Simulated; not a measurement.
# Calculations on BNH₆

**1. Relaxation**

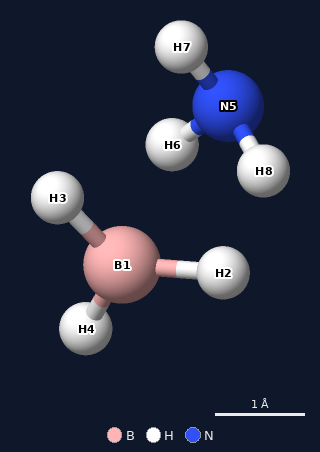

This is the input geometry for a relaxation of BNH6. The picture is a ball-and-stick view, seen from a free direction.

The run was meant to prepare an end point of a later path (reaction) calculation, from a guessed geometry; whether the relaxed structure still is that end point isn't judged here.

These are results of an electronic-structure code, RKS PBE/def2-mTZVP, not measurements.

Input
```yaml
crystal:
  periodic: [false, false, false]
  atoms:
    - { symbol: B, position_ang: [0.034833, 0.241681, 0.011323] }
    - { symbol: H, position_ang: [-0.13549, 0.526355, 1.157967] }
    - { symbol: H, position_ang: [1.147511, 0.219612, -0.431268] }
    - { symbol: H, position_ang: [-0.913093, 0.057275, -0.690472] }
    - { symbol: "N", position_ang: [0.007293, -2.238536, 1.168664] }
    - { symbol: H, position_ang: [-0.556849, -2.457253, 0.344417] }
    - { symbol: H, position_ang: [0.995228, -2.211284, 0.901545] }
    - { symbol: H, position_ang: [-0.263632, -1.30145, 1.535225] }
basis:
  gaussian: { orbitals: def2-mTZVP }
hamiltonian:
  xc: pbe
relax:
  f_tol: 0.03
  max_steps: 50
```

Command:
```bash
dft run input.yaml --threads 1 --pin off --max-ram 2048MiB --backend cpu --events-out ev --progress --plain --runs-dir out
```

What does the optimiser find from here?

Answer. The energy falls by 136.7 kJ/mol in 8 geometry steps. The largest force component goes from 0.79 to 0.021 eV/Å. The atom that moves furthest after the best rigid fit is N5 (0.70 Å). Largest moves by element: N 0.70 Å, H 0.62 Å, B 0.39 Å. Some distances before and after: B1–N5 2.737 → 1.648 Å, B1–H2 1.194 → 1.216 Å, B1–H3 1.198 → 1.217 Å, N5–H8 1.042 → 1.026 Å. New bonds form, among them: B1–N5 (2.74 → 1.65 Å). Bond angles that change, for instance: H3–B1–H4 121.2° → 113.3°, H2–B1–H3 119.5° → 113.3°. The run took 13 s on 1 thread of Arm Neoverse V1 (shared host), peak memory 0.11 GiB.

History of the run:

```json
{"step": "0", "E − E(0), kJ/mol": "0.00", "largest force component, eV/Å": "0.7871"}
{"step": "1", "E − E(0), kJ/mol": "-3.28", "largest force component, eV/Å": "1.5180"}
{"step": "2", "E − E(0), kJ/mol": "-12.00", "largest force component, eV/Å": "1.3354"}
{"step": "3", "E − E(0), kJ/mol": "-23.37", "largest force component, eV/Å": "0.6256"}
{"step": "4", "E − E(0), kJ/mol": "-52.63", "largest force component, eV/Å": "2.3541"}
{"step": "5", "E − E(0), kJ/mol": "-95.09", "largest force component, eV/Å": "2.0529"}
{"step": "6", "E − E(0), kJ/mol": "-127.90", "largest force component, eV/Å": "0.9938"}
{"step": "7", "E − E(0), kJ/mol": "-136.36", "largest force component, eV/Å": "0.0811"}
{"step": "8", "E − E(0), kJ/mol": "-136.69", "largest force component, eV/Å": "0.0211"}
```

Final geometry:

```xyz
8

B     0.0622   -0.1162    0.1731
H     0.2580    0.6233    1.1188
H     0.9789   -0.1284   -0.6265
H    -1.0260    0.0450   -0.3462
N     0.0181   -1.6355    0.8104
H    -0.1625   -2.3417    0.0882
H     0.9061   -1.8819    1.2616
H    -0.7191   -1.7281    1.5179
```

After the run, drawn alike:

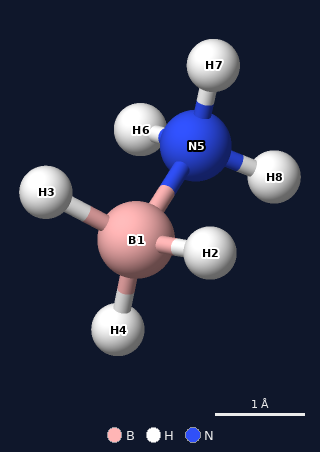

**2. Relaxation**

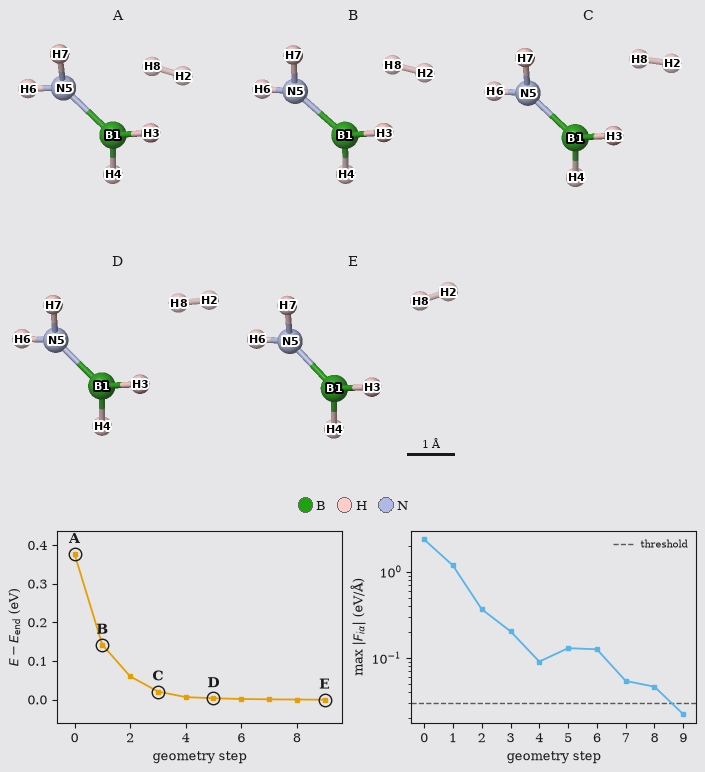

Frames of a relaxation of BNH₆, marked on the history of the run. The picture is a ball-and-stick view, seen at a tilt.

The run was meant to prepare an end point of a later path (reaction) calculation, from a guessed geometry; whether the relaxed structure still is that end point isn't judged here.

These are results of an electronic-structure code, RKS PBE/def2-mTZVP, not measurements.

Input
```yaml
crystal:
  periodic: [false, false, false]
  atoms:
    - { symbol: B, position_ang: [0.102129, -0.522236, -0.196071] }
    - { symbol: H, position_ang: [-0.224667, 0.418663, 1.987337] }
    - { symbol: H, position_ang: [1.133653, 0.082091, -0.268116] }
    - { symbol: H, position_ang: [-0.958473, -0.061441, -0.513796] }
    - { symbol: "N", position_ang: [0.13351, -1.910563, 0.288143] }
    - { symbol: H, position_ang: [-0.686953, -2.508558, 0.311084] }
    - { symbol: H, position_ang: [0.993678, -2.384416, 0.548725] }
    - { symbol: H, position_ang: [-0.177076, -0.27714, 1.840093] }
basis:
  gaussian: { orbitals: def2-mTZVP }
hamiltonian:
  xc: pbe
relax:
  f_tol: 0.03
  max_steps: 50
output:
  orbitals: {}
```

Command:
```bash
dft run input.yaml --threads 1 --pin off --max-ram 2048MiB --backend cpu --events-out ev --progress --plain --runs-dir out
```

Q: Describe the path.

A: The largest move after the best rigid fit is that of H2, 1.13 Å. Largest moves by element: H 1.13 Å, B 0.40 Å, N 0.30 Å. Among the contacts that change: B1–N5 1.471 → 1.395 Å, H2–H8 0.713 → 0.752 Å, B1–H3 1.198 → 1.202 Å. The energy falls by 0.377 eV in 9 geometry steps. Largest force component: 2.4 eV/Å at the start, 0.022 eV/Å at the end. Cost: 13 s on 1 thread of Arm Neoverse V1, on a shared host, peak memory 0.11 GiB. From step 0 to 1: H2 moves most (0.19 Å), energy −0.235 eV. From step 1 to 3: H2 moves most (0.39 Å), energy −0.121 eV. From step 3 to 5: H2 moves most (0.32 Å), energy −0.018 eV. From step 5 to 9: H2 moves most (0.24 Å), energy −0.004 eV.

**3. Path**

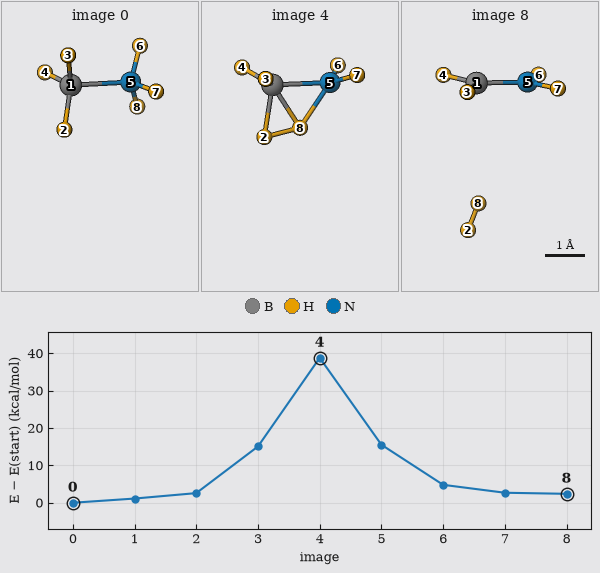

NEB run on BNH6. Images are numbered from 0 (start) to 8 (end). The picture is a ball-and-stick view, seen at a tilt.

All numbers below come from RKS PBE/def2-mTZVP. Settings: 7 movable images; climbing image; force threshold 0.05 eV/Å; iteration limit 60; starting path through a guess of the saddle point.

**What happens along the path, and what is the barrier?**

Breaking: B1–H2 (1.22 → 1.38 at the top → 3.92 Å), N5–H8 (1.03 → 1.42 at the top → 3.43 Å). Forming: H2–H8 (2.58 → 1.00 at the top → 0.75 Å). The energy climbs by 38.8 kcal/mol to image 4 and then falls by 36.4 kcal/mol, so the end point sits at +2.4 kcal/mol. The band converged in 13 iterations, with a climbing image at the top.

The run took 110 s on 1 thread of Arm Neoverse V1, on a shared host, peak memory 0.1 GiB.
